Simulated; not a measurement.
**HfBr3: a trial structure relaxed**

Where does this trial cell of HfBr3 go when cell and atoms are let free?

Program: an electronic-structure code. Level of theory: DFT PBE, scalar-relativistic, plane waves, PAW. These are calculated values, not measurements.

**1. The system as given**

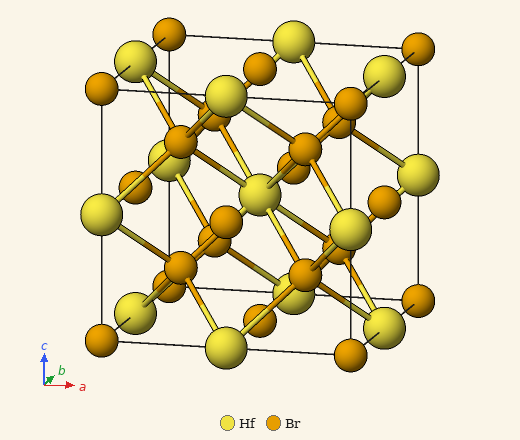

Start, viewed slightly off an axis; hafnium yellow, bromine amber. Atoms on the faces are drawn again on the opposite ones. The cell drawn here is the conventional one.

As a file:

```cif
data_structure
_symmetry_space_group_name_H-M 'Fm-3m'
_symmetry_Int_Tables_number 225
_cell_length_a 8.1155
_cell_length_b 8.1155
_cell_length_c 8.1155
_cell_angle_alpha 90.000
_cell_angle_beta 90.000
_cell_angle_gamma 90.000
_cell_volume 534.49
loop_
_atom_site_label
_atom_site_type_symbol
_atom_site_symmetry_multiplicity
_atom_site_Wyckoff_symbol
_atom_site_fract_x
_atom_site_fract_y
_atom_site_fract_z
_atom_site_occupancy
Hf1 Hf 4 b 0.50000 0.00000 0.00000 1
Br1 Br 4 a 0.00000 0.00000 0.00000 1
Br2 Br 8 c 0.25000 0.25000 0.75000 1
```

The cell is invented: random cell by space group and Wyckoff sites (Fm-3m, No. 225). Lengths come from tabulated atomic sizes and are only a guess.

**2. Probe: one point on a coarse mesh**

The input, input.yaml:

```yaml
crystal:
  lattice:
    - [0.0, 4.05773157, 4.05773157]
    - [4.05773157, 0.0, 4.05773157]
    - [4.05773157, 4.05773157, 0.0]
  atoms:
    - { symbol: Hf, position: [0.5, 0.5, 0.5] }
    - { symbol: Br, position: [0.0, 0.0, 0.0] }
    - { symbol: Br, position: [0.75, 0.75, 0.75] }
    - { symbol: Br, position: [0.25, 0.25, 0.25] }
basis:
  ecutwfc: 420
kpoints:
  mp_grid: { grid: [4, 4, 4] }
hamiltonian:
  xc: pbe
scf:
  occupations: { method: gaussian, width: 0.1 }
  lower_state_search: "off"
output:
  forces: true
  stress: true
  eigenvalues: true
```

Command:

```bash
> dft run input.yaml --threads 1 --pin off --max-ram 2560MiB --backend cpu --events-out ev --progress --plain --runs-dir out
```

What it wrote, shortened:

```text
[...]
SCF converged after 8 iterations
Free energy (F): -24069.815987 eV
[...]
E sigma→0 (E₀):  -24069.790674 eV
Entropy (-TS):   -0.050625 eV (-12.656 meV/atom)
Fermi energy:    5.906988 eV
[...]
--- Forces (eV/Å), atoms counted from 1 ---
  atom   1  Hf     0.00000000    -0.00000000    -0.00000000
  atom   2  Br    -0.00000000     0.00000000     0.00000000
  atom   3  Br    -0.00000000     0.00000000    -0.00000000
  atom   4  Br    -0.00000000     0.00000000     0.00000000
[...]
--- Stress (GPa, compression-positive) ---
       -9.549594      -0.000000      -0.000000
       -0.000000      -9.549594      -0.000000
       -0.000000       0.000000      -9.549594
  P = ⅓ Tr σ = -9.5496 GPa (-95.496 kbar)
--- Band table (eV; the first three rows and the last of 8) ---
  k-point 0: bands = ["-59.4602", "-27.9324", "-27.9324", "-27.9324", "-9.5483", "-9.4737", "-9.4474", "-9.4474", "-9.4474", "-9.4335", "-9.4335", "-9.4335", "-9.0290", "-7.9014", "1.9396", "1.9396", "1.9396", "2.7518", "2.7518", "2.7518", "4.1111", "4.1111", "4.1111", "4.7456", "5.6705", [...]
[...]
```

It took 8.5 s on 1 thread of Intel Xeon at 2.50GHz (Skylake/Cascade Lake), shared host; peak memory 0.39 GiB.

The probe gives pressure -9.5 GPa, largest force 0.00 eV/Å, gap on this mesh none (metal). A cheap, loose relaxation comes first.

(Part 1 of 3 ends here.)
